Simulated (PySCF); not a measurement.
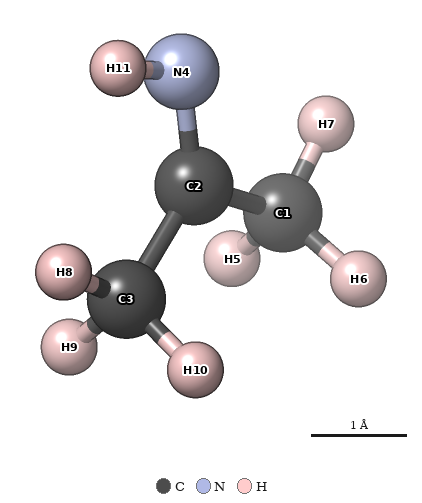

The structure as given in the input (ball-and-stick view, seen at a tilt; atoms are numbered from 1 in the order of the input).

## C3H7N: one change and its effect

System: C3H7N (2-propanimine).
Method of run 1: GIAO PBE0/cc-pVTZ NMR shielding, non-relativistic, gas phase (PySCF 2.14.0).

The geometry comes from this level: PBE0-D3(BJ)/def2-SVP. Text and figures count atoms from 1; the logs count them from 0 in places.

### The input, run 1
```
{"job": {"kind": "nmr", "xc": "PBE0", "basis": "cc-pVTZ", "pop": true}, "charge": 0, "multiplicity": 1}
C      1.299982    -0.531680    -0.102399
C      0.138467     0.408354     0.051106
C     -1.227494    -0.225541     0.011911
N      0.365653     1.650818     0.202088
H      1.234929    -1.082148    -1.055213
H      1.300160    -1.285508     0.701896
H      2.240280     0.032413    -0.071097
H     -2.025283     0.520934     0.134427
H     -1.382365    -0.753078    -0.943398
H     -1.326792    -0.981565     0.807886
H     -0.519469     2.161502     0.293682
```

The first line tells a small driver script what to run in PySCF; the rest is the geometry in Å.

Command:
```bash
OMP_NUM_THREADS=1 python <driver script> task.json out
```

Hardware: 1 CPU thread, shared host.

### Output (run 1)
```
coarse grid: 8664 points
cycle   1  E = -173.0780292937  dE =  2.453e-01  |g| = 4.545e-01  |ddm| = 6.347e+00
cycle   2  E = -173.0295643975  dE =  4.846e-02  |g| = 6.712e-01  |ddm| = 2.044e+00
cycle   3  E = -173.1261476917  dE = -9.658e-02  |g| = 1.241e-01  |ddm| = 1.239e+00
cycle   4  E = -173.1295685718  dE = -3.421e-03  |g| = 3.059e-02  |ddm| = 2.062e-01
cycle   5  E = -173.1297839971  dE = -2.154e-04  |g| = 3.507e-03  |ddm| = 4.266e-02
cycle   6  E = -173.1297863789  dE = -2.382e-06  |g| = 1.467e-03  |ddm| = 7.618e-03
final grid: 82224 points
cycle   7  E = -173.1231455770  dE = -5.611e-05  |g| = 7.473e-03  |ddm| = 9.086e-02
cycle   8  E = -173.1231428187  dE =  2.758e-06  |g| = 8.113e-03  |ddm| = 2.992e-02
cycle   9  E = -173.1231590906  dE = -1.627e-05  |g| = 2.986e-04  |ddm| = 1.529e-02
cycle  10  E = -173.1231591050  dE = -1.435e-08  |g| = 1.766e-04  |ddm| = 6.774e-04
cycle  11  E = -173.1231591116  dE = -6.686e-09  |g| = 5.008e-05  |ddm| = 2.890e-04
cycle  12  E = -173.1231591120  dE = -3.833e-10  |g| = 2.424e-05  |ddm| = 9.068e-05
converged SCF energy = -173.1231591120

GIAO shielding tensors (ppm)
atom      isotropic    diamagn.    paramagn.     s11        s22        s33       span
  0 C      160.002     244.630     -84.629    143.954    145.828    190.223     46.269
  1 C        6.887     245.829    -238.942   -108.257     -5.832    134.749    243.006
  2 C      155.929     246.637     -90.708    127.924    148.249    191.615     63.691
  3 N      -77.455     322.967    -400.422   -353.179    -59.111    179.925    533.104
  4 H       29.456      29.645      -0.188     26.469     28.602     33.298      6.828
  5 H       29.454      29.624      -0.171     26.497     28.541     33.323      6.826
  6 H       29.170      29.420      -0.251     26.157     27.608     33.744      7.587
  7 H       29.815      31.293      -1.479     27.002     28.538     33.904      6.902
  8 H       29.176      30.368      -1.192     26.108     28.498     32.922      6.814
  9 H       29.172      30.363      -1.191     26.096     28.512     32.909      6.813
 10 H       22.217      32.882     -10.665     14.538     25.005     27.108     12.570
```

For run 2 the input was changed thus:
```diff
-"basis": "cc-pVTZ"
+"basis": "cc-pVDZ"
```

What does this change do to the results?

The total energy of run 2 is 32.8 kcal/mol higher, which measures the change of settings and not a stability. The HOMO goes from −7.38 to −7.19 eV. The LUMO goes from 0.25 to 0.50 eV. The dipole moment goes from 2.39 to 2.25 D. Of all shieldings, the largest change is that of N4, by +21.3 ppm. The number of SCF iterations is the same. The basis functions go from 218 to 91.

### Output (run 2)
```
coarse grid: 8664 points
cycle   1  E = -173.0141938888  dE =  2.851e-01  |g| = 4.418e-01  |ddm| = 5.726e+00
cycle   2  E = -172.9662077172  dE =  4.799e-02  |g| = 6.497e-01  |ddm| = 1.739e+00
cycle   3  E = -173.0607038061  dE = -9.450e-02  |g| = 1.203e-01  |ddm| = 9.929e-01
cycle   4  E = -173.0642151706  dE = -3.511e-03  |g| = 2.213e-02  |ddm| = 1.987e-01
cycle   5  E = -173.0643337912  dE = -1.186e-04  |g| = 2.829e-03  |ddm| = 3.544e-02
cycle   6  E = -173.0643354644  dE = -1.673e-06  |g| = 9.807e-04  |ddm| = 5.676e-03
final grid: 82224 points
cycle   7  E = -173.0708973088  dE = -1.672e-05  |g| = 6.957e-03  |ddm| = 4.706e-02
cycle   8  E = -173.0708959299  dE =  1.379e-06  |g| = 7.384e-03  |ddm| = 2.650e-02
cycle   9  E = -173.0709103724  dE = -1.444e-05  |g| = 3.062e-04  |ddm| = 1.360e-02
cycle  10  E = -173.0709103834  dE = -1.100e-08  |g| = 2.071e-04  |ddm| = 6.058e-04
cycle  11  E = -173.0709103928  dE = -9.409e-09  |g| = 5.589e-05  |ddm| = 3.153e-04
cycle  12  E = -173.0709103935  dE = -6.806e-10  |g| = 1.245e-05  |ddm| = 8.810e-05
converged SCF energy = -173.0709103935

GIAO shielding tensors (ppm)
atom      isotropic    diamagn.    paramagn.     s11        s22        s33       span
  0 C      170.184     247.885     -77.701    153.420    158.576    198.556     45.136
  1 C       24.392     252.272    -227.880    -81.710     10.207    144.679    226.389
  2 C      165.956     249.994     -84.037    137.816    160.449    199.605     61.789
  3 N      -56.149     320.623    -376.771   -325.583    -36.586    193.723    519.306
  4 H       29.535      29.971      -0.435     26.419     28.816     33.370      6.950
  5 H       29.528      29.926      -0.398     26.442     28.752     33.390      6.949
  6 H       29.376      29.151       0.225     26.322     27.616     34.189      7.868
  7 H       30.008      31.084      -1.076     27.120     28.626     34.277      7.157
  8 H       29.340      30.608      -1.268     26.164     28.773     33.082      6.918
  9 H       29.337      30.604      -1.267     26.153     28.787     33.070      6.917
 10 H       22.073      33.608     -11.535     13.660     25.570     26.989     13.329
```

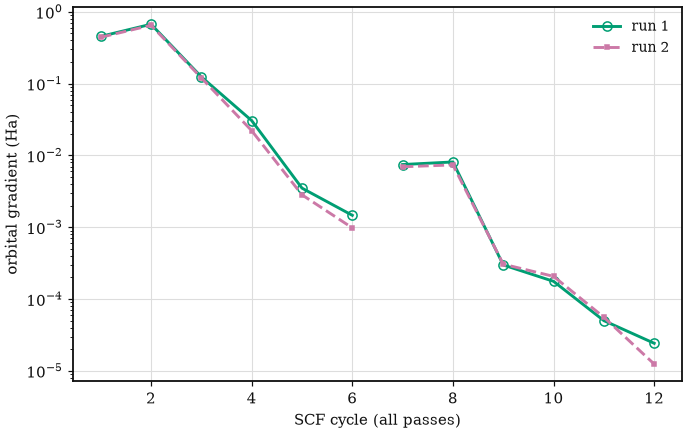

Convergence of the two runs: orbital gradient against the SCF cycle. A break in a curve parts two SCF passes (coarse and final grid). Run 1 takes 12 cycles in all, and run 2 takes 12.

### The two runs side by side

| quantity | run 1 | run 2 |
| --- | --- | --- |
| outcome | converged | converged |
| total energy (hartree) | −173.123159 | −173.070910 |
| HOMO (eV) | −7.38 | −7.19 |
| LUMO (eV) | 0.25 | 0.50 |
| dipole moment (D) | 2.39 | 2.25 |
| shielding of C1 (ppm) | 160.0 | 170.2 |
| shielding of C2 (ppm) | 6.9 | 24.4 |
| shielding of C3 (ppm) | 155.9 | 166.0 |
| shielding of N4 (ppm) | −77.5 | −56.1 |
| shielding of H7 (ppm) | 29.2 | 29.4 |
| shielding of H8 (ppm) | 29.8 | 30.0 |
| shielding of H10 (ppm) | 29.2 | 29.3 |
| SCF iterations | 12 | 12 |
| basis functions | 218 | 91 |
| wall time (shared host) | 13 s | 4.2 s |

Hardware used for the timed runs behind this: one thread of Arm Neoverse V2. The machines were shared with other jobs.
